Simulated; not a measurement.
# Ca2SnGe2: a trial structure relaxed

Aim: relax Ca2SnGe2 from this start, ThCr2Si2 type (I4/mmm, No. 139), and see where it ends.

Computed with an electronic-structure code (DFT PBE, scalar-relativistic, plane waves, PAW, unless a step's input says otherwise).

## 1. The starting structure

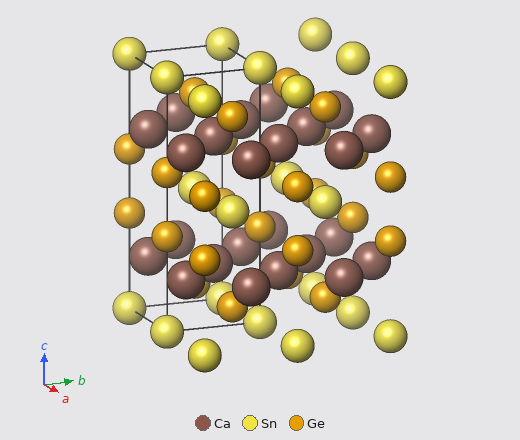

The starting structure, seen slightly off an axis (calcium brown, tin yellow, germanium amber). 2×2×1 cells are drawn. Atoms on the faces are drawn again on the opposite ones. The cell drawn here is the conventional one.

As a file:

```xyz
5
Lattice="-2.2640 2.2640 5.9402 2.2640 -2.2640 5.9402 2.2640 2.2640 -5.9402" Properties=species:S:1:pos:R:3 pbc="T T T"
Ca    2.2640    0.0000    2.9701
Ca    0.0000    2.2640    2.9701
Sn    0.0000    0.0000    0.0000
Ge    0.0000    0.0000    7.4371
Ge    0.0000    0.0000    4.4433
```

## 2. Probe: one point at the start

input.yaml

```yaml
crystal:
  lattice:
    - [-2.2639955811, 2.2639955811, 5.9401864256]
    - [2.2639955811, -2.2639955811, 5.9401864256]
    - [2.2639955811, 2.2639955811, -5.9401864256]
  atoms:
    - { symbol: Ca, position: [0.25, 0.75, 0.5] }
    - { symbol: Ca, position: [0.75, 0.25, 0.5] }
    - { symbol: Sn, position: [0.0, 0.0, 0.0] }
    - { symbol: Ge, position: [0.626, 0.626, 0.0] }
    - { symbol: Ge, position: [0.374, 0.374, 0.0] }
basis:
  ecutwfc: 420
kpoints:
  mp_grid: { grid: [6, 6, 6] }
hamiltonian:
  xc: pbe
scf:
  occupations: { method: gaussian, width: 0.1 }
  lower_state_search: "off"
output:
  forces: true
  stress: true
  eigenvalues: true
```

Started as:

```bash
$ dft run input.yaml --threads 1 --pin off --max-ram 2560MiB --backend cpu --events-out ev --progress --plain --runs-dir out
```

The program printed (excerpt; [...] marks lines left out):

```text
[...]
SCF converged after 8 iterations
Free energy (F): -18246.601251 eV
[...]
E sigma→0 (E₀):  -18246.591824 eV
Entropy (-TS):   -0.018853 eV (-3.771 meV/atom)
Fermi energy:    8.941552 eV
[...]
--- Forces (eV/Å), atoms counted from 1 ---
  atom   1  Ca     0.00000000    -0.00000000     0.00000000
  atom   2  Ca     0.00000000    -0.00000000     0.00000000
  atom   3  Sn     0.00000000    -0.00000000    -0.00000000
  atom   4  Ge    -0.00000000     0.00000000    -3.86916993
  atom   5  Ge    -0.00000000     0.00000000     3.86916993
[...]
--- Stress (GPa, compression-positive) ---
       13.555640       0.000000       0.000000
        0.000000      13.555640      -0.000000
        0.000000       0.000000       2.685600
  P = ⅓ Tr σ = 9.9323 GPa (99.323 kbar)
--- Band table (eV; the first three rows and the last of 30) ---
[...]
```

Wall time 9.1 s (1 thread of Arm Neoverse V1, shared host); peak memory 0.42 GiB.

From the probe: pressure 9.9 GPa, largest force 3.87 eV/Å, gap on this mesh none (metal). With stress or forces this large, a rough relaxation on a coarse mesh goes ahead of the careful one.

## 3. A loose first relaxation

input.yaml: that of step 2 with these lines changed.

```diff
@@ -24 +24,6 @@
   eigenvalues: true
+relax:
+  adjacent_minimum: "off"
+  f_tol: 0.04
+  max_steps: 70
+  cell: { stress_tol: 0.4 }
```

Started as:

```bash
$ dft run input.yaml --threads 1 --pin off --max-ram 2560MiB --backend cpu --events-out ev --progress --plain --runs-dir out
```

The program printed:

```text
Warning: RAYON_NUM_THREADS=1 ignored (pool sized by the plan → 1); use --threads N
basis.fft_grid_basis auto: the FFT boxes are laid along the combinations [[1, 0, 1], [0, 1, 1], [0, 0, 1]] of the cell's own vectors, 4.528, 4.528 and 6.748 Å long. The dense box has 32×32×48 points. Along the cell's own vectors, as sized, it would have 48×48×48, 2.25 times as many. Of the 16 symmetry operations that the crystal satisfies within crystal.symmetry.tolerance (time reversal apart; of a slab, those that keep its plane) the dense box along the cell's own vectors carries 16, and the one as laid loses 12 of those. basis.fft_grid_basis: typed keeps the cell's own vectors: state it where this run's energies or levels are differenced outside the engine with another run's, or held beside a run that keeps those vectors.
Engine: dft, aarch64-unknown-linux-gnu
Pseudopotentials: kind: paw
Pseudopotential: Ca, paw, valence charge 10, recommended cutoff 420 eV (normal), Ca.paw
Pseudopotential: Sn, paw, valence charge 14, recommended cutoff 420 eV (normal), Sn.paw
Pseudopotential: Ge, paw, valence charge 14, recommended cutoff 420 eV (normal), Ge.paw
Functional definition: PBE
  parameter kappa = 0.804
  parameter beta = 0.06672455060314922
  exchange = pbe_x(kappa = kappa, mu = beta*pi^2/3)
  correlation = pbe_c(beta = beta)
Crystal: 5 atoms, lattice volume = 121.790 Å³
Basis set: ecut = 420 eV, 2411 PW (Γ), FFT grids on a1+a3, a2+a3, a3, exchange–correlation on 64×64×96 points (8 copies of the dense FFT grid, shifted against one another)
Bands: 38, of which v1, the nominal top of the filled ones, is band 31 counted from 1 (30 counted from 0)
Symmetry: 16 space group operations
Space group: I4/mmm (ITA 139), of the structure as read, at distance tolerance 5.0e-5 Å
k-points: 30 of 216
Non-local potential: Ca, projectors of the file, l = 0: 3, l = 1: 2, l = 2: 2
Non-local potential: Sn, projectors of the file, l = 0: 2, l = 1: 2, l = 2: 2, l = 3: 2
Non-local potential: Ge, projectors of the file, l = 0: 2, l = 1: 2, l = 2: 3, l = 3: 1
PAW form: soft (Blöchl's): semilocal exchange-correlation on the pseudo side does not see the compensation charge
PAW one-centre angular grid: Ca, 110 points (default); XC on 64 Gauss nodes
PAW one-centre angular grid: Sn, 590 points (default); XC on 64 Gauss nodes
PAW one-centre angular grid: Ge, 590 points (default); XC on 64 Gauss nodes
Initial density: superposition of atomic densities (neutral atoms: chi_scale 0, normalization atom), corrected by the library's trained network
Initial wavefunctions: pseudopotential atomic-orbital guess
Functional: x = pbe(κ = 0.804, μ = 0.2195149727645171), c = pbe(β = 0.06672455060314922)
SCF iter   1: F=—  HF=-18246.604081 eV  |F-HF|=—  |Δ(HF+E_count)|=         —  Δρ=2.80e-3  dr2=2.89e-2  ethr=1.77e-3  ⟨swp⟩=8.9  Hψ=5282  notcnv=0
preconditioner: auto → Kerker (q_TF=auto, 2.438 Å⁻¹)  [metal: Δε(μ)=0.075 eV  Ē_g=19.646 eV  σ=0.100 eV  W_gap=0.36  n_scr=32 (ndim 8)  ℏωp=25.6 eV  f_vac=0.000  D(μ)=3.68/eV (n_scr^D=32)]
SCF iter   2: F=—  HF=-18246.602364 eV  |F-HF|=—  |Δ(HF+E_count)|=   1.72e-3  Δρ=1.60e-3  dr2=8.04e-3  ethr=4.65e-5  ⟨swp⟩=1.5  Hψ=1406  notcnv=0
SCF iter   3: F=—  HF=-18246.601430 eV  |F-HF|=—  |Δ(HF+E_count)|=   9.34e-4  Δρ=5.12e-4  dr2=8.91e-4  ethr=1.30e-5  ⟨swp⟩=2.0  Hψ=1261  notcnv=0
SCF iter   4: F=—  HF=-18246.601315 eV  |F-HF|=—  |Δ(HF+E_count)|=   1.15e-4  Δρ=1.90e-4  dr2=1.15e-4  ethr=1.44e-6  ⟨swp⟩=2.0  Hψ=1963  notcnv=0
SCF iter   5: F=—  HF=-18246.601297 eV  |F-HF|=—  |Δ(HF+E_count)|=   1.73e-5  Δρ=8.40e-5  dr2=1.55e-5  ethr=1.86e-7  ⟨swp⟩=2.0  Hψ=1963  notcnv=0
SCF iter   6: F=—  HF=-18246.601251 eV  |F-HF|=—  |Δ(HF+E_count)|=   4.63e-5  Δρ=1.94e-5  dr2=1.54e-6  ethr=2.49e-8  ⟨swp⟩=3.0  Hψ=2022  notcnv=0
SCF iter   7: F=—  HF=-18246.601251 eV  |F-HF|=—  |Δ(HF+E_count)|=   1.84e-7  Δρ=7.15e-6  dr2=2.03e-7  ethr=2.49e-9  ⟨swp⟩=2.0  Hψ=1255  notcnv=0
SCF iter   8: F=-18246.601251 eV  HF=-18246.601251 eV  |F-HF|=7.81e-9  |Δ(HF+E_count)|=   2.18e-8  Δρ=2.53e-6  dr2=1.66e-8  ethr=1.61e-10  ⟨swp⟩=8.7  Hψ=4458  notcnv=0
SCF 1 converged in 8 iterations: F = -18246.601251 eV  dr2 = 1.66e-8
relax step   1: F+E_penalty+E_count = -18246.60125083 eV  Δ(F+E_penalty+E_count) = +0.000e0 eV  max|allowed force component| = 3.869e0 eV/Å  Δτ_max = 0.0000 Å  P = +9.932 GPa  Ω = 121.790 Å³  (8 SCF iters, dr2 threshold 1.00e-7 eV, accepted)
Crystal: 5 atoms, lattice volume = 127.020 Å³
Basis set: ecut = 420 eV, 2515 PW (Γ), FFT grids on a1+a3, a2+a3, a3, exchange–correlation on 64×64×96 points (8 copies of the dense FFT grid, shifted against one another)
Initial density: handed on by an earlier stage of this run
Initial wavefunctions: those handed on with the density
iter 1 solved again at ethr=5.08e-4 eV; its pass at ethr=3.10e-3 eV (dr2=3.15e-1 eV) is discarded
SCF iter   1: F=—  HF=-18248.216212 eV  |F-HF|=—  |Δ(HF+E_count)|=         —  Δρ=1.06e-2  dr2=3.16e-1  ethr=5.08e-4  ⟨swp⟩=1.0  Hψ=5975  notcnv=0
preconditioner: auto → Kerker (q_TF=auto, 2.421 Å⁻¹)  [metal: Δε(μ)=0.041 eV  Ē_g=19.819 eV  σ=0.100 eV  W_gap=0.23  n_scr=32 (ndim 8)  ℏωp=25.1 eV  f_vac=0.000  D(μ)=3.16/eV (n_scr^D=24)]
SCF iter   2: F=—  HF=-18248.177043 eV  |F-HF|=—  |Δ(HF+E_count)|=   3.92e-2  Δρ=6.32e-3  dr2=1.43e-1  ethr=5.08e-4  ⟨swp⟩=2.0  Hψ=1356  notcnv=0
SCF iter   3: F=—  HF=-18248.146839 eV  |F-HF|=—  |Δ(HF+E_count)|=   3.02e-2  Δρ=1.43e-3  dr2=5.01e-3  ethr=2.31e-4  ⟨swp⟩=2.4  Hψ=1516  notcnv=0
SCF iter   4: F=—  HF=-18248.144852 eV  |F-HF|=—  |Δ(HF+E_count)|=   1.99e-3  Δρ=7.56e-4  dr2=1.08e-3  ethr=8.09e-6  ⟨swp⟩=2.0  Hψ=2016  notcnv=0
SCF iter   5: F=—  HF=-18248.144660 eV  |F-HF|=—  |Δ(HF+E_count)|=   1.91e-4  Δρ=2.34e-4  dr2=1.62e-4  ethr=1.74e-6  ⟨swp⟩=2.0  Hψ=2012  notcnv=0
SCF iter   6: F=—  HF=-18248.144683 eV  |F-HF|=—  |Δ(HF+E_count)|=   2.29e-5  Δρ=6.64e-5  dr2=9.76e-6  ethr=2.61e-7  ⟨swp⟩=2.0  Hψ=1346  notcnv=0
SCF iter   7: F=—  HF=-18248.144685 eV  |F-HF|=—  |Δ(HF+E_count)|=   1.42e-6  Δρ=2.22e-5  dr2=1.29e-6  ethr=1.57e-8  ⟨swp⟩=2.0  Hψ=1388  notcnv=0
SCF iter   8: F=-18248.144685 eV  HF=-18248.144685 eV  |F-HF|=1.49e-8  |Δ(HF+E_count)|=   1.15e-7  Δρ=7.85e-6  dr2=1.24e-7  ethr=8.06e-10  ⟨swp⟩=6.9  Hψ=4286  notcnv=0
SCF 2 converged in 8 iterations: F = -18248.144685 eV  dr2 = 1.24e-7
relax step   2: F+E_penalty+E_count = -18248.14468473 eV  Δ(F+E_penalty+E_count) = -1.543e0 eV  max|allowed force component| = 2.046e0 eV/Å  Δτ_max = 0.1982 Å  P = +4.107 GPa  Ω = 127.020 Å³  energy of the carried Pulay correction = -5.463e-4 eV  (8 SCF iters, dr2 threshold 5.00e-7 eV, accepted)
Crystal: 5 atoms, lattice volume = 128.950 Å³
Basis set: ecut = 420 eV, 2491 PW (Γ), FFT grids on a1+a3, a2+a3, a3, exchange–correlation on 64×64×96 points (8 copies of the dense FFT grid, shifted against one another)
iter 1 solved again at ethr=3.72e-4 eV; its pass at ethr=3.10e-3 eV (dr2=2.30e-1 eV) is discarded
SCF iter   1: F=—  HF=-18248.320149 eV  |F-HF|=—  |Δ(HF+E_count)|=         —  Δρ=1.11e-2  dr2=2.33e-1  ethr=3.72e-4  ⟨swp⟩=1.0  Hψ=6103  notcnv=0
preconditioner: auto → Kerker (q_TF=auto, 2.415 Å⁻¹)  [metal: Δε(μ)=0.064 eV  Ē_g=19.880 eV  σ=0.100 eV  W_gap=0.33  n_scr=32 (ndim 8)  ℏωp=24.9 eV  f_vac=0.000  D(μ)=4.04/eV (n_scr^D=32)]
SCF iter   2: F=—  HF=-18248.297290 eV  |F-HF|=—  |Δ(HF+E_count)|=   2.29e-2  Δρ=6.42e-3  dr2=8.62e-2  ethr=3.72e-4  ⟨swp⟩=2.0  Hψ=1277  notcnv=0
SCF iter   3: F=—  HF=-18248.283232 eV  |F-HF|=—  |Δ(HF+E_count)|=   1.41e-2  Δρ=1.11e-3  dr2=1.80e-3  ethr=1.39e-4  ⟨swp⟩=2.1  Hψ=1486  notcnv=0
SCF iter   4: F=—  HF=-18248.282545 eV  |F-HF|=—  |Δ(HF+E_count)|=   6.86e-4  Δρ=5.06e-4  dr2=3.57e-4  ethr=2.90e-6  ⟨swp⟩=2.0  Hψ=2013  notcnv=0
SCF iter   5: F=—  HF=-18248.282522 eV  |F-HF|=—  |Δ(HF+E_count)|=   2.34e-5  Δρ=2.03e-4  dr2=7.58e-5  ethr=5.76e-7  ⟨swp⟩=2.0  Hψ=1954  notcnv=0
SCF iter   6: F=—  HF=-18248.282528 eV  |F-HF|=—  |Δ(HF+E_count)|=   6.35e-6  Δρ=4.43e-5  dr2=3.85e-6  ethr=1.22e-7  ⟨swp⟩=2.0  Hψ=1409  notcnv=0
SCF iter   7: F=-18248.282528 eV  HF=-18248.282528 eV  |F-HF|=1.70e-7  |Δ(HF+E_count)|=   4.47e-8  Δρ=1.39e-5  dr2=4.42e-7  ethr=8.06e-10  ⟨swp⟩=7.3  Hψ=5185  notcnv=0
SCF 3 converged in 7 iterations: F = -18248.282528 eV  dr2 = 4.42e-7
relax step   3: F+E_penalty+E_count = -18248.28252800 eV  Δ(F+E_penalty+E_count) = -1.378e-1 eV  max|allowed force component| = 2.909e0 eV/Å  Δτ_max = 0.1925 Å  P = +4.557 GPa  Ω = 128.950 Å³  energy of the carried Pulay correction = -7.423e-4 eV  (7 SCF iters, dr2 threshold 5.00e-7 eV, accepted)
[... 12 lines left out ...]
relax step   4: F+E_penalty+E_count = -18248.60769462 eV  Δ(F+E_penalty+E_count) = -3.252e-1 eV  max|allowed force component| = 5.984e-1 eV/Å  Δτ_max = 0.1292 Å  P = +0.925 GPa  Ω = 136.286 Å³  energy of the carried Pulay correction = -1.460e-3 eV  (7 SCF iters, dr2 threshold 5.00e-7 eV, accepted)
[... 11 lines left out ...]
relax step   5: F+E_penalty+E_count = -18248.63677105 eV  Δ(F+E_penalty+E_count) = -2.908e-2 eV  max|allowed force component| = 2.469e-1 eV/Å  Δτ_max = 0.0115 Å  P = +0.441 GPa  Ω = 138.453 Å³  energy of the carried Pulay correction = -1.664e-3 eV  (6 SCF iters, dr2 threshold 5.00e-7 eV, accepted)
[... 11 lines left out ...]
relax step   6: F+E_penalty+E_count = -18248.64279836 eV  Δ(F+E_penalty+E_count) = -6.027e-3 eV  max|allowed force component| = 1.845e-2 eV/Å  Δτ_max = 0.0108 Å  P = -0.054 GPa  Ω = 140.559 Å³  energy of the carried Pulay correction = -1.860e-3 eV  (6 SCF iters, dr2 threshold 5.00e-7 eV, accepted)
Basis set: ecut = 420 eV, 2759 PW (Γ), FFT grids on a1+a3, a2+a3, a3, exchange–correlation on 72×72×96 points (8 copies of the dense FFT grid, shifted against one another)
Initial wavefunctions: pseudopotential atomic-orbital guess (no wavefunctions were taken with the density)
iter 1 solved again at ethr=9.18e-7 eV; its pass at ethr=3.10e-3 eV (dr2=5.69e-4 eV) is discarded
SCF iter   1: F=—  HF=-18248.592922 eV  |F-HF|=—  |Δ(HF+E_count)|=         —  Δρ=2.12e-3  dr2=2.53e-4  ethr=9.18e-7  ⟨swp⟩=3.0  Hψ=8064  notcnv=0
preconditioner: auto → Kerker (q_TF=auto, 2.380 Å⁻¹)  [metal: Δε(μ)=0.016 eV  Ē_g=5.832 eV  σ=0.100 eV  W_gap=0.09  n_scr=32 (ndim 8)  ℏωp=12.5 eV  f_vac=0.000  D(μ)=5.05/eV (n_scr^D=32)]
SCF iter   2: F=—  HF=-18248.634870 eV  |F-HF|=—  |Δ(HF+E_count)|=   4.19e-2  Δρ=1.08e-3  dr2=4.62e-5  ethr=4.08e-7  ⟨swp⟩=2.1  Hψ=2033  notcnv=0
SCF iter   3: F=—  HF=-18248.646672 eV  |F-HF|=—  |Δ(HF+E_count)|=   1.18e-2  Δρ=4.05e-4  dr2=1.27e-5  ethr=7.44e-8  ⟨swp⟩=2.0  Hψ=1392  notcnv=0
SCF iter   4: F=—  HF=-18248.648286 eV  |F-HF|=—  |Δ(HF+E_count)|=   1.61e-3  Δρ=1.58e-4  dr2=4.09e-6  ethr=2.05e-8  ⟨swp⟩=2.0  Hψ=1930  notcnv=0
SCF iter   5: F=—  HF=-18248.648538 eV  |F-HF|=—  |Δ(HF+E_count)|=   2.52e-4  Δρ=3.79e-5  dr2=7.33e-7  ethr=6.60e-9  ⟨swp⟩=2.0  Hψ=1995  notcnv=0
SCF iter   6: F=—  HF=-18248.648552 eV  |F-HF|=—  |Δ(HF+E_count)|=   1.40e-5  Δρ=6.27e-6  dr2=1.00e-7  ethr=1.18e-9  ⟨swp⟩=2.0  Hψ=1998  notcnv=0
SCF iter   7: F=—  HF=-18248.648552 eV  |F-HF|=—  |Δ(HF+E_count)|=   1.96e-7  Δρ=1.50e-6  dr2=1.00e-8  ethr=1.62e-10  ⟨swp⟩=2.0  Hψ=1379  notcnv=0
SCF iter   8: F=-18248.648552 eV  HF=-18248.648552 eV  |F-HF|=5.46e-11  |Δ(HF+E_count)|=  7.93e-10  Δρ=3.02e-7  dr2=2.75e-10  ethr=5.16e-12  ⟨swp⟩=4.5  Hψ=3687  notcnv=0
SCF 7 converged in 8 iterations: F = -18248.648552 eV  dr2 = 2.75e-10
relax step   7: F+E_penalty+E_count = -18248.64855210 eV  Δ(F+E_penalty+E_count) = -5.754e-3 eV  max|allowed force component| = 1.867e-2 eV/Å  Δτ_max = 0.0000 Å  P = +0.027 GPa  Ω = 140.559 Å³  stress off target by 7.32e-2 GPa  SCF on the basis re-selected at this cell (its energy is not comparable with the rows above)  (8 SCF iters)
basis re-selected at this cell: Δ(F+E_penalty+E_count) = -5.754e-3 eV, ΔP = +0.081 GPa vs the last step (what re-selecting the basis moved, of the pressure what is left beyond the Pulay correction that the steps carried, after the strain that the cell walked since its last selection, with what the two solves' SCF thresholds leave and, on support functions, any second-order correction that the steps lacked; it is no measure of the basis error at this ecutwfc). The dense FFT grid was sized anew with the basis: this SCF ran on 36×36×48 points, the steps before it on 32×32×48, so part of this shift can come from that change (see relax.cell in the input reference). This SCF's stress stands 7.32e-2 GPa from its target on what of the cell is left free (relax.cell.stress_tol is 4.00e-1 GPa) and its largest allowed force component is 1.87e-2 eV/Å (relax.f_tol is 4.00e-2 eV/Å): within both
SCF converged after 8 iterations
Free energy (F): -18248.648552 eV
Harris-Foulkes:  -18248.648552 eV  (|F-HF|=5.46e-11)
Internal energy: -18248.623151 eV  (E = F + TS)
E sigma→0 (E₀):  -18248.635852 eV
Entropy (-TS):   -0.025401 eV (-5.080 meV/atom)
Fermi energy:    7.840896 eV
--- Per-component energies (eV) ---
  E_band       = -712.667309
  E_kinetic    = 963.040608
  E_local      = -7589.090013  (includes V_loc(G=0)·N_el)
  E_nonlocal   = 929.035120
  E_hartree    = 3326.633419
  E_xc         = -807.342876
  E_vxc        = -566.200658  (∫ρ·V_xc dr)
  E_paw        = -9888.302589  (= ΣΔE_a)
  E_vpaw       = -1102.719825  (= ΣTr[D̂ρ^β])
  E_aug_tail   = 0.000554  (compensation charges beyond the density's cutoff)
  E_ewald      = -5182.597373
  E_smearing   = -0.025401  (= −TS)
  E_closure    = -0.000000  (closes the sum)
  Σ components = -18248.648552   (vs F -18248.648552, Δ=0.00e0)
--- Forces (eV/Å), atoms counted from 1 ---
  atom   1  Ca     0.00000000    -0.00000000    -0.00000000
  atom   2  Ca    -0.00000000     0.00000000     0.00000000
  atom   3  Sn     0.00000000     0.00000000    -0.00000000
  atom   4  Ge    -0.00000000     0.00000000    -0.01866744
  atom   5  Ge    -0.00000000     0.00000000     0.01866744
  max |Σ_I F_I| component: 1.21e-17 eV/Å
--- Stress (GPa, compression-positive) ---
        0.073242       0.000000       0.000000
        0.000000       0.073242       0.000000
        0.000000      -0.000000      -0.064961
  P = ⅓ Tr σ = 0.0272 GPa (0.272 kbar)
--- Band table (eV; the first three rows and the last of 30) ---
  k-point 0: bands = ["-33.4360", "-33.3927", "-16.5267", "-16.4274", "-16.4274", "-16.4009", "-16.3877", "-16.3806", "-16.3724", "-16.3134", "-16.3134", "-16.2287", "-14.5909", "-14.5909", "-14.4491", "-14.3798", "-14.3783", "-14.3783", "-13.9474", "-13.9397", "-13.8492", "-13.8492", "-13.8184", "-2.2084", "1.1588", "1.7252", "4.3801", "5.5356", "5.5356", "6.1776", "8.0454", "8.0454", "9.0379", "10.3477", "10.3477", "10.6973", "10.8743", "10.8954"]
  k-point 1: bands = ["-33.4305", "-33.3980", "-16.5267", "-16.4274", "-16.4269", "-16.4002", "-16.3878", "-16.3814", "-16.3726", "-16.3125", "-16.3116", "-16.2285", "-14.6034", "-14.5330", "-14.4452", "-14.4399", "-14.3882", "-14.3720", "-13.9470", "-13.9401", "-13.8496", "-13.8488", "-13.8178", "-2.0073", "1.1875", "1.3010", "4.6497", "5.2926", "6.0874", "6.4861", "7.4238", "7.9917", "8.3192", "9.6372", "10.0960", "10.6077", "10.9022", "11.0688"]
  k-point 2: bands = ["-33.4195", "-33.4086", "-16.5267", "-16.4274", "-16.4256", "-16.3987", "-16.3881", "-16.3826", "-16.3730", "-16.3106", "-16.3082", "-16.2280", "-14.6276", "-14.5764", "-14.4223", "-14.4148", "-14.4041", "-14.3605", "-13.9462", "-13.9411", "-13.8505", "-13.8479", "-13.8167", "-1.6044", "0.9655", "1.2284", "4.8682", "5.1111", "5.4725", "6.1890", "6.4964", "8.3914", "8.5812", "9.7662", "10.0458", "10.5737", "10.6092", "10.8515"]
  k-point 29: bands = ["-33.4360", "-33.3927", "-16.5272", "-16.4308", "-16.4308", "-16.3956", "-16.3875", "-16.3859", "-16.3726", "-16.3096", "-16.3096", "-16.2279", "-14.5908", "-14.5908", "-14.4522", "-14.3784", "-14.3784", "-14.3775", "-13.9494", "-13.9397", "-13.8500", "-13.8500", "-13.8180", "-1.9106", "0.3561", "1.4870", "5.7517", "5.7523", "5.7523", "7.3334", "7.6088", "7.6088", "8.5135", "9.0846", "9.4701", "9.8329", "9.8329", "10.4734"]
--- Relaxed structure (6 steps of the walk, 6 accepted, 1 SCFs on fresh bases) ---
  F+E_penalty+E_count = -18248.64855210 eV   max|allowed force component| = 1.867e-2 eV/Å   (the final SCF, on the basis selected at the relaxed cell)
  cell:  # Å, volume = 140.5587 Å³
    - [-2.460354354776662, 2.4603543547766615, 5.805002654536291]
    - [2.460354354776662, -2.4603543547766615, 5.805002654536291]
    - [2.460354354776662, 2.4603543547766615, -5.805002654536291]
  atoms:
    - { symbol: Ca, position: [0.24999999999999994, 0.7500000000000001, 0.5000000000000001] }
    - { symbol: Ca, position: [0.7500000000000001, 0.24999999999999994, 0.5000000000000001] }
    - { symbol: Sn, position: [-8.760954716004158e-20, -8.760954716004175e-20, -1.722621797472444e-34] }
    - { symbol: Ge, position: [0.6021102839251908, 0.6021102839251908, -9.440818850402877e-34] }
    - { symbol: Ge, position: [0.3978897160748092, 0.3978897160748092, -8.702462814483076e-34] }
```

It took 68 s on 1 thread of Arm Neoverse V1, shared host; peak memory 0.47 GiB.

Step by step:

```
step  E - E(step 1) (eV/cell)  largest force component (eV/Å)  pressure (GPa)  volume (Å³)
   1                   0.0000                          3.8692            9.93       121.79
   2                  -1.5434                          2.0456            4.11       127.02
   3                  -1.6813                          2.9086            4.56       128.95
   4                  -2.0064                          0.5984            0.92       136.29
   5                  -2.0355                          0.2469            0.44       138.45
   6                  -2.0415                          0.0184           -0.05       140.56
   7                  -2.0473                          0.0187            0.03       140.56
```

Step 1 is the start. Step 7 repeats the geometry before it on a plane-wave basis chosen anew for that cell, so its energy need not be comparable with the rows above.

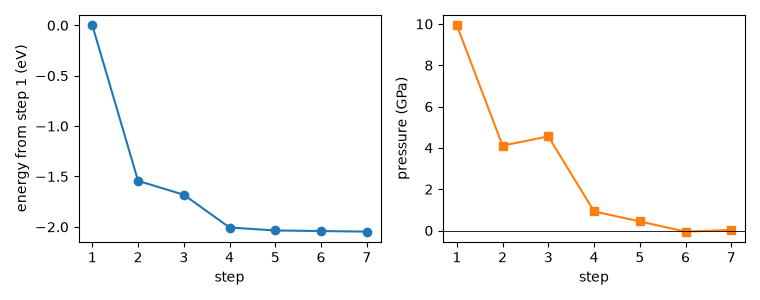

Energy and pressure along the relaxation.

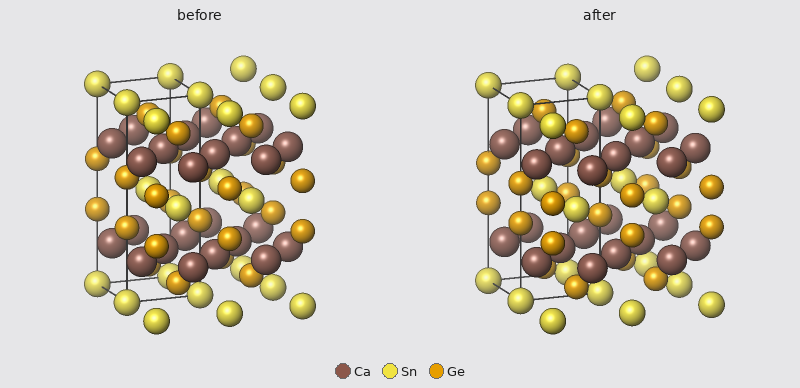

Before and after, at one scale.

Lengths and angles in the start's conventional setting:

|  | before | after | change |
| --- | --- | --- | --- |
| a (Å) | 4.528 | 4.921 | +8.7 % |
| b (Å) | 4.528 | 4.921 | +8.7 % |
| c (Å) | 11.880 | 11.610 | -2.3 % |
| volume (Å³/atom) | 24.36 | 28.11 | +15.4 % |
| shortest distance (Å) | 2.701 | 2.371 | -12.2 % |
| space group (0.01 Å) | I4/mmm | I4/mmm | same |

Forces and stress were held to the start's 16 operations: a distortion of lower symmetry was not tested.

[end of part 1 of 2]
